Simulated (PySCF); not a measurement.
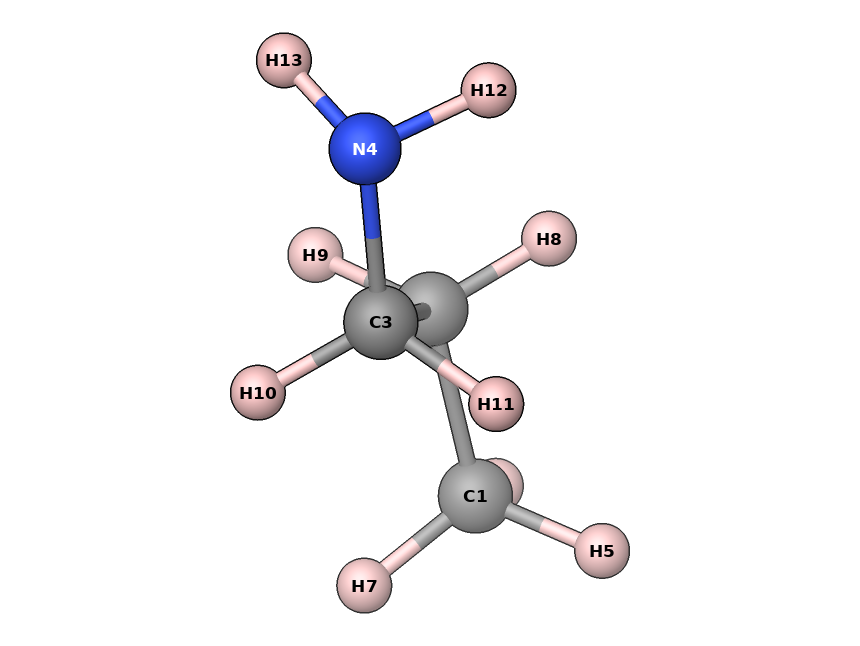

C2 lies behind C3. The molecule seen a little off the C3–C2 bond, C3 in front. Atoms fade into the background with distance from the viewer. Geometry: a frame of a GFN2-xTB molecular-dynamics simulation, not a minimum.

### What is the torsion angle N4–C3–C2–C1? The sign is positive where the front bond must turn clockwise to cover the back bond.

171°, antiperiplanar (anti). The bonds about C3–C2 are staggered.

Time and hardware: the PBE0/pcSseg-1 NMR shielding run behind this (13 atoms in its input) needed 18 s (wall time) on one thread (processor not recorded).
